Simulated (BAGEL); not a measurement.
# AlBrCl2 (AlCl2Br) at B3LYP/6-31G(d) (density fitting with qzvpp-jkfit, spherical functions)

Aim: the energy change on altering one bond length of AlBrCl2 (AlCl2Br) at B3LYP/6-31G* (density fitting with qzvpp-jkfit, spherical functions), from 2 runs. 

The calculation is run with BAGEL 1.2.2.

5 further runs of the same task are left out: 2 for a known fault of the program, 1 that didn't finish, 2 set aside as unsound or not needed.

## Step 1: The structure to begin with

AlBrCl2: 4 atoms, total charge 0, spin state singlet. As SMILES, `[Cl][Al]([Cl])[Br]`. Geometry: a GFN2-xTB relaxation, a rough one for these elements and not checked as a minimum.

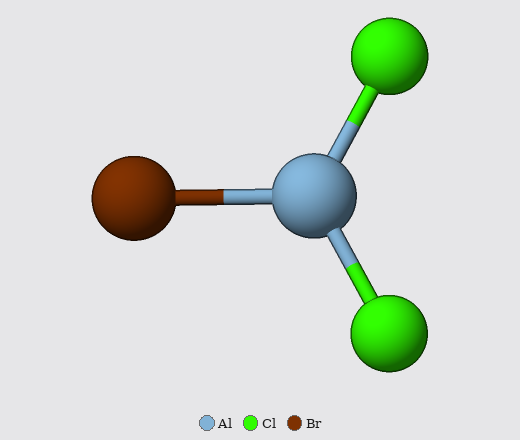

The structure, seen from a chosen angle (aluminium light blue, chlorine green, bromine brown).

## Step 2: A single-point energy at B3LYP/6-31G(d) (density fitting with qzvpp-jkfit, spherical functions)

job.json

```json
{ "bagel": [

{
  "title": "molecule",
  "basis": "6-31gs.json",
  "df_basis": "qzvpp-jkfit",
  "angstrom": "true",
  "geometry": [
    { "atom": "Al", "xyz": [       0.046930,       0.079720,      -0.000700 ] },
    { "atom": "Cl", "xyz": [       2.066630,      -0.024840,       0.012910 ] },
    { "atom": "Cl", "xyz": [      -1.008170,       1.804090,      -0.017320 ] },
    { "atom": "Br", "xyz": [      -1.105390,      -1.858970,       0.005120 ] }
  ]
},

{ "title": "ks", "xc_func": "b3lyp", "charge": 0 },

{ "title": "print", "file": "orbitals.molden", "orbitals": "true" }

]}
```

The basis set 6-31G* is read from a file made from the Basis Set Exchange's data (not shown).

Run with:

```
$ BAGEL_NUM_THREADS=1 BAGEL job.json > job.out
```

Log:

```text
* using 1 threads per process

  ===============================================================
  ===============================================================

  *** Geometry ***

  { "atom" : "Al", "xyz" : [      0.088685,      0.150649,     -0.001323 ] },
  { "atom" : "Cl", "xyz" : [      3.905365,     -0.046941,      0.024396 ] },
  { "atom" : "Cl", "xyz" : [     -1.905165,      3.409236,     -0.032730 ] },
  { "atom" : "Br", "xyz" : [     -2.088884,     -3.512944,      0.009675 ] },

  Number of auxiliary basis functions:      650

  Since a DF basis is specified, we compute 2- and 3-index integrals:
    o Being stored without compression. Storage requirement is 0.038 GB

  Number of basis functions:       86
  Number of electrons      :       82

    * METHOD: MOLECULE                             0.43

  *** Kohn-Sham DFT ***

    * Removing 6851 points whose weight is below 1.00e-10
    * Grid points: 52773

  === Nuclear Repulsion ===
   437.0330346859

       - DIIS with orbital gradients will be used.

  === KS iteration (b3lyp / 6-31gs.json) ===
      0      -3612.77286856          0.13988192           0.40
      1      -3270.71869934          0.17619212           0.39
      2      -3242.55899197          0.10271210           0.39
      3      -3339.09456449          0.13075546           0.39
      4      -3694.73496989          0.10144539           0.40
      5      -3710.26883678          0.09779871           0.40
      6      -3719.30703506          0.11726380           0.40
      7      -3721.78451794          0.11747926           0.39
      8      -3660.27900295          0.12921304           0.39
      9      -3690.50989266          0.13968289           0.39
     10      -3725.37713466          0.08812671           0.39
     11      -3723.60310301          0.09281343           0.42
     12      -3736.54029792          0.01686276           0.38
     13      -3736.81839502          0.00813937           0.39
     14      -3736.88626397          0.00360929           0.39
     15      -3736.89545507          0.00133886           0.39
     16      -3736.89719856          0.00020686           0.39
     17      -3736.89722666          0.00006215           0.39
     18      -3736.89723139          0.00000780           0.39
     19      -3736.89723146          0.00000314           0.38
     20      -3736.89723147          0.00000043           0.38
     21      -3736.89723147          0.00000026           0.38
     22      -3736.89723147          0.00000015           0.39
     23      -3736.89723147          0.00000001           0.39
     24      -3736.89723147          0.00000001           0.38
     25      -3736.89723147          0.00000000           0.38
    * SCF iteration converged.

    * Permanent dipole moment:
           (   -0.084380,    -0.145622,     0.001414) a.u.

    * METHOD: KS                                  10.35

    * METHOD: PRINT                                0.01

  ===============================================================
```

Run time: 11 s. Hardware: 1 thread of Arm Neoverse V2, shared host; peak memory 0.31 GiB.

## Step 3: The distorted shape, same level

job.json

```json
{ "bagel" : [

{
  "title" : "molecule",
  "basis" : "6-31gs.json",
  "df_basis" : "qzvpp-jkfit",
  "angstrom" : "true",
  "geometry" : [
    { "atom" : "Al", "xyz" : [       0.574461,      -0.782434,       0.007610 ] },
    { "atom" : "Cl", "xyz" : [       2.594161,      -0.886994,       0.021220 ] },
    { "atom" : "Cl", "xyz" : [      -1.008170,       1.804090,      -0.017320 ] },
    { "atom" : "Br", "xyz" : [      -0.577859,      -2.721124,       0.013430 ] }
  ]
},

{ "title" : "ks", "xc_func" : "b3lyp" },

{ "title" : "print", "file" : "orbitals.molden", "orbitals" : "true" }

]}
```

The basis set 6-31G* is read from a file made from the Basis Set Exchange's data (not shown).

Run with:

```
$ BAGEL_NUM_THREADS=1 BAGEL job.json > job.out
```

Log:

```text
* using 1 threads per process

  ===============================================================
  ===============================================================

  *** Geometry ***

  { "atom" : "Al", "xyz" : [      1.085574,     -1.478586,      0.014381 ] },
  { "atom" : "Cl", "xyz" : [      4.902254,     -1.676176,      0.040100 ] },
  { "atom" : "Cl", "xyz" : [     -1.905165,      3.409236,     -0.032730 ] },
  { "atom" : "Br", "xyz" : [     -1.091995,     -5.142179,      0.025379 ] },

  Number of auxiliary basis functions:      650

  Since a DF basis is specified, we compute 2- and 3-index integrals:
    o Being stored without compression. Storage requirement is 0.038 GB

  Number of basis functions:       86
  Number of electrons      :       82

    * METHOD: MOLECULE                             0.46

  *** Kohn-Sham DFT ***

    * Removing 6115 points whose weight is below 1.00e-10
    * Grid points: 53509

  === Nuclear Repulsion ===
   392.3565931696

       - DIIS with orbital gradients will be used.

  === KS iteration (b3lyp / 6-31gs.json) ===
      0      -3594.57510755          0.14145346           0.41
      1      -3263.31786899          0.16330210           0.40
      2      -3240.05009057          0.09124450           0.38
      3      -3332.75086358          0.13069586           0.38
      4      -3526.76448721          0.10035449           0.39
      5      -3708.72529966          0.12604576           0.39
      6      -3716.05402768          0.08822069           0.39
      7      -3718.77009744          0.07676300           0.38
      8      -3636.27062285          0.20662670           0.37
      9      -3658.65774977          0.13927218           0.38
     10      -3731.20783523          0.07607988           0.38
     11      -3736.47225642          0.01582785           0.37
     12      -3736.48459140          0.01850911           0.37
     13      -3736.78772237          0.00361295           0.38
     14      -3736.80133328          0.00247178           0.37
     15      -3736.80926426          0.00076675           0.37
     16      -3736.81016142          0.00018505           0.38
     17      -3736.81019179          0.00001168           0.38
     18      -3736.81019195          0.00000463           0.38
     19      -3736.81019197          0.00000121           0.38
     20      -3736.81019197          0.00000077           0.38
     21      -3736.81019197          0.00000016           0.38
     22      -3736.81019197          0.00000011           0.38
     23      -3736.81019197          0.00000003           0.38
     24      -3736.81019197          0.00000001           0.38
    * SCF iteration converged.

    * Permanent dipole moment:
           (   -0.888819,     1.383184,    -0.012832) a.u.

    * METHOD: KS                                   9.70

    * METHOD: PRINT                                0.01

  ===============================================================
```

Wall time 11 s (1 thread of Arm Neoverse V2, shared host); peak memory 0.31 GiB.

## Step 4: Results

Level: B3LYP/6-31G* (density fitting with qzvpp-jkfit, spherical functions).

| quantity | value |
| --- | --- |
| first shape: total energy | -3736.89723 Eh |
| first shape: dipole moment | 0.43 D |
| first shape: HOMO energy | -8.46 eV |
| first shape: LUMO energy | -1.56 eV |
| first shape: HOMO–LUMO gap | 6.90 eV |
| distorted shape: total energy | -3736.81019 Eh |
| distorted shape: dipole moment | 4.18 D |
| distorted shape: HOMO energy | -7.63 eV |
| distorted shape: LUMO energy | -4.29 eV |
| distorted shape: HOMO–LUMO gap | 3.35 eV |
| energy change with the Al1–Cl3 bond stretched from 2.022 to 3.032 Å | 2.368 eV |

**Reading.** With the Al1–Cl3 bond stretched from 2.022 to 3.032 Å the energy rises by 2.37 eV (229 kJ/mol). The first shape isn't relaxed at this level, so the change isn't measured from a minimum.
